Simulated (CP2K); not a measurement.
**SiHClF2 (SMILES F[SiH](F)Cl): PBE/DZVP-MOLOPT-SR-GTH (core potential)**

What is the vertical ionisation energy of SiHClF2 at PBE/DZVP-MOLOPT-SR-GTH (core potential)? 

The results are computed with CP2K 2026.2.

1 further run of the same task is left out (set aside as unsound or not needed).

### Step 1. Starting point

SiHClF2: 5 atoms, total charge 0, spin state singlet. SMILES: `F[SiH](F)Cl`. The shape is that of a PBE0-D4/def2-TZVP optimisation.

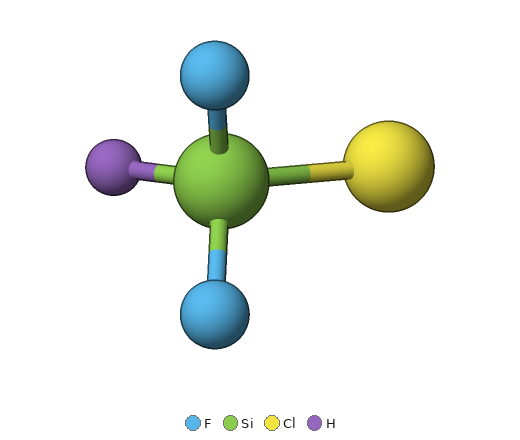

Viewed from a chosen angle; fluorine blue, silicon green, chlorine yellow, hydrogen purple.

### Step 2. The energy at PBE/DZVP-MOLOPT-SR-GTH (core potential)

molecule.xyz reads:

```xyz
5

F     -0.339600    -0.621400     1.420100
Si     0.095900    -0.000200     0.037800
F     -0.033500     1.566800     0.156500
Cl    -1.157500    -0.656000    -1.401500
H      1.484600    -0.363000    -0.254200
```

qs.inp reads:

```
&GLOBAL
  PROJECT qs
  RUN_TYPE ENERGY
  PRINT_LEVEL MEDIUM
&END GLOBAL

&FORCE_EVAL
  METHOD Quickstep
  &DFT
    BASIS_SET_FILE_NAME BASIS_MOLOPT
    POTENTIAL_FILE_NAME GTH_POTENTIALS
    &QS
      METHOD GPW
      EPS_DEFAULT 1.0E-10
    &END QS
    &MGRID
      CUTOFF 400
      REL_CUTOFF 50
      NGRIDS 4
    &END MGRID
    &POISSON
      PERIODIC NONE
      POISSON_SOLVER MULTIPOLE
    &END POISSON
    &SCF
      SCF_GUESS ATOMIC
      EPS_SCF 1.0E-06
      MAX_SCF 30
      &OT
        MINIMIZER DIIS
        PRECONDITIONER FULL_SINGLE_INVERSE
      &END OT
      &OUTER_SCF
        EPS_SCF 1.0E-06
        MAX_SCF 8
      &END OUTER_SCF
    &END SCF
    &XC
      &XC_FUNCTIONAL PBE
      &END XC_FUNCTIONAL
    &END XC
    &PRINT
      &MOMENTS
        PERIODIC F
        REFERENCE COM
        MAX_MOMENT 1
      &END MOMENTS
      &MO_CUBES
        NLUMO 3
        NHOMO -1
        WRITE_CUBE F
      &END MO_CUBES
      &HIRSHFELD OFF
      &END HIRSHFELD
    &END PRINT
  &END DFT
  &SUBSYS
    &CELL
      ABC 9.6 9.2 9.8
      PERIODIC NONE
    &END CELL
    &TOPOLOGY
      COORD_FILE_NAME molecule.xyz
      COORD_FILE_FORMAT XYZ
      &CENTER_COORDINATES
      &END CENTER_COORDINATES
    &END TOPOLOGY
    &KIND F
      BASIS_SET DZVP-MOLOPT-SR-GTH-q7
      POTENTIAL GTH-PBE-q7
    &END KIND
    &KIND Si
      BASIS_SET DZVP-MOLOPT-SR-GTH-q4
      POTENTIAL GTH-PBE-q4
    &END KIND
    &KIND Cl
      BASIS_SET DZVP-MOLOPT-SR-GTH-q7
      POTENTIAL GTH-PBE-q7
    &END KIND
    &KIND H
      BASIS_SET DZVP-MOLOPT-SR-GTH-q1
      POTENTIAL GTH-PBE-q1
    &END KIND
  &END SUBSYS
&END FORCE_EVAL
```

Command:

```sh
$ OMP_NUM_THREADS=1 cp2k.psmp -i qs.inp > qs.out 2>&1
```

Output:

```text
CP2K| version string:                                       CP2K version 2026.2
[...]
 GLOBAL| Method name                                                        CP2K
[...]
 GLOBAL| Run type                                                         ENERGY
[...]
 DFT| Spin restricted Kohn-Sham (RKS) calculation                            RKS
 DFT| Multiplicity                                                             1
[...]
 DFT| Charge                                                                   0
[...]
 FUNCTIONAL| PBE:
 QS| Method:                                                                 GPW
[...]
 QS| Density cutoff [a.u.]:                                                200.0
[...]
 QS| Relative density cutoff [a.u.]:                                        25.0
[...]
                             - Atoms:                                          5
[...]
                             - Spherical basis functions:                     57
[...]
 Number of electrons:                                                         26
[...]
     1 OT DIIS     0.80E-01    0.7     0.19763676       -66.9060933047 -6.69E+01
[...]
    23 OT DIIS     0.80E-01    0.7     0.00000088       -68.1431770931 -4.99E-11
  *** SCF run converged in    23 steps ***
[...]
  Overlap energy of the core charge distribution:               0.00000003836247
  Self energy of the core charge distribution:               -174.00709962910202
  Core Hamiltonian energy:                                     46.97826388591240
  Hartree energy:                                              72.78398529334072
  Exchange-correlation energy:                                -13.89832668165719
  Total energy:                                               -68.14317709314363
[...]
                     Mulliken Population Analysis
 #  Atom  Element  Kind  Atomic population                           Net charge
       1     F        1          7.277323                             -0.277323
       2     Si       2          3.435515                              0.564485
       3     F        1          7.276907                             -0.276907
       4     Cl       3          7.075332                             -0.075332
       5     H        4          0.934923                              0.065077
 # Total charge                             26.000000                 -0.000000
[...]
  Dipole moment [Debye]
    X=  0.8660899E+00 Y= -0.4878909E+00 Z= -0.6437741E+00  Total=      1.1843118
[...]
 HOMO - LUMO gap [eV] :    8.202277
 ENERGY| Total FORCE_EVAL ( QS ) energy [hartree]            -68.143177093143635
[...]
```

Run time: 19 s. Hardware: 1 thread of AMD EPYC 9R45 (Zen 5), shared host; peak memory 0.77 GiB.

### Step 3. The doublet cation, same level

run.inp reads:

```
&GLOBAL
   PROJECT_NAME run
   RUN_TYPE ENERGY
   PRINT_LEVEL MEDIUM
&END

&FORCE_EVAL
   METHOD Quickstep
   &DFT
      BASIS_SET_FILE_NAME BASIS_MOLOPT
      POTENTIAL_FILE_NAME GTH_POTENTIALS
      CHARGE 1
      MULTIPLICITY 2
      LSD T
      &QS
         METHOD GPW
         EPS_DEFAULT 1.0E-10
      &END
      ! real-space grids
      &MGRID
         CUTOFF 400
         REL_CUTOFF 50
         NGRIDS 4
      &END
      &POISSON
         PERIODIC NONE
         POISSON_SOLVER MULTIPOLE
      &END
      ! self-consistent field
      &SCF
         SCF_GUESS ATOMIC
         EPS_SCF 1.0E-05
         MAX_SCF 40
         &OT ON
            MINIMIZER DIIS
            PRECONDITIONER FULL_ALL
         &END
         &OUTER_SCF
            EPS_SCF 1.0E-05
            MAX_SCF 2
         &END
      &END
      &XC
         &XC_FUNCTIONAL PBE
         &END
      &END
      ! extra output
      &PRINT
         &MOMENTS
            PERIODIC F
            REFERENCE COM
            MAX_MOMENT 1
         &END
         &MO_CUBES
            NLUMO 2
            NHOMO -1
            WRITE_CUBE F
         &END
         &HIRSHFELD OFF
         &END
      &END
   &END
   ! atoms, cell and kinds
   &SUBSYS
      ! vacuum box
      &CELL
         ABC [angstrom] 9.6 9.2 9.8
         PERIODIC NONE
      &END
      &COORD
         F      4.296850     3.523200     6.310800
         Si     4.732350     4.144400     4.928500
         F      4.602950     5.711400     5.047200
         Cl     3.478950     3.488600     3.489200
         H      6.121050     3.781600     4.636500
      &END
      &KIND F
         BASIS_SET DZVP-MOLOPT-SR-GTH-q7
         POTENTIAL GTH-PBE-q7
      &END
      &KIND Si
         BASIS_SET DZVP-MOLOPT-SR-GTH-q4
         POTENTIAL GTH-PBE-q4
      &END
      &KIND Cl
         BASIS_SET DZVP-MOLOPT-SR-GTH-q7
         POTENTIAL GTH-PBE-q7
      &END
      &KIND H
         BASIS_SET DZVP-MOLOPT-SR-GTH-q1
         POTENTIAL GTH-PBE-q1
      &END
   &END
&END
```

Command:

```sh
$ OMP_NUM_THREADS=1 cp2k.psmp -i run.inp > run.out 2>&1
```

Output:

```text
CP2K| version string:                                       CP2K version 2026.2
[...]
 GLOBAL| Method name                                                        CP2K
[...]
 GLOBAL| Run type                                                         ENERGY
[...]
 DFT| Spin unrestricted (spin-polarized) Kohn-Sham calculation               UKS
 DFT| Multiplicity                                                             2
[...]
 DFT| Charge                                                                   1
[...]
 FUNCTIONAL| PBE:
 QS| Method:                                                                 GPW
[...]
 QS| Density cutoff [a.u.]:                                                200.0
[...]
 QS| Relative density cutoff [a.u.]:                                        25.0
[...]
                             - Atoms:                                          5
[...]
                             - Spherical basis functions:                     57
[...]
 Number of electrons:                                                         13
[...]
     1 OT DIIS     0.15E+00    1.2     0.09440104       -66.3010494573 -6.63E+01
[...]
    12 OT DIIS     0.15E+00    1.2     0.00000694       -67.6923890099 -5.30E-07
  *** SCF run converged in    12 steps ***
[...]
  Overlap energy of the core charge distribution:               0.00000003836247
  Self energy of the core charge distribution:               -174.00709962910202
  Core Hamiltonian energy:                                     46.53275908150478
  Hartree energy:                                              73.30854619856194
  Exchange-correlation energy:                                -13.52659469920599
  Total energy:                                               -67.69238900987882
[...]
                     Mulliken Population Analysis
 #  Atom  Element  Kind  Atomic population (alpha,beta) Net charge  Spin moment
       1     F        1         3.615289     3.544222    -0.159512     0.071067
       2     Si       2         1.643014     1.596573     0.760413     0.046441
       3     F        1         3.613329     3.544720    -0.158049     0.068609
       4     Cl       3         3.601219     2.992085     0.406696     0.609134
       5     H        4         0.527149     0.322399     0.150452     0.204750
 # Total charge and spin       13.000000    12.000000     1.000000     1.000000
[...]
  Dipole moment [Debye]
    X=  0.1322271E+01 Y= -0.1674368E+01 Z= -0.2571995E+01  Total=      3.3417165
[...]
 HOMO - LUMO gap [eV] :    0.095500
 ENERGY| Total FORCE_EVAL ( QS ) energy [hartree]            -67.692389009878823
[...]
```

Run time: 68 s. Hardware: 1 thread of AMD EPYC 9R45 (Zen 5), shared host; peak memory 0.97 GiB.

### Step 4. Results

At PBE/DZVP-MOLOPT-SR-GTH (core potential):

| quantity | value |
| --- | --- |
| singlet SiHClF2: total energy | -68.14318 Eh |
| singlet SiHClF2: dipole moment | 1.18 D |
| singlet SiHClF2: HOMO energy | -8.53 eV |
| singlet SiHClF2: LUMO energy | -0.33 eV |
| singlet SiHClF2: HOMO–LUMO gap | 8.20 eV |
| doublet cation: total energy | -67.69239 Eh |
| doublet cation: HOMO energy (highest over α and β) | -15.93 eV |
| doublet cation: LUMO energy (lowest over α and β) | -15.83 eV |
| doublet cation: ⟨S²⟩ | 0.753 |
| vertical ionisation energy (to the doublet cation) | 12.267 eV |

**Reading.** The vertical ionisation energy comes to 12.27 eV (283 kcal/mol). −ε(HOMO) before ionisation, 8.53 eV, is 3.73 eV below this ionisation energy.
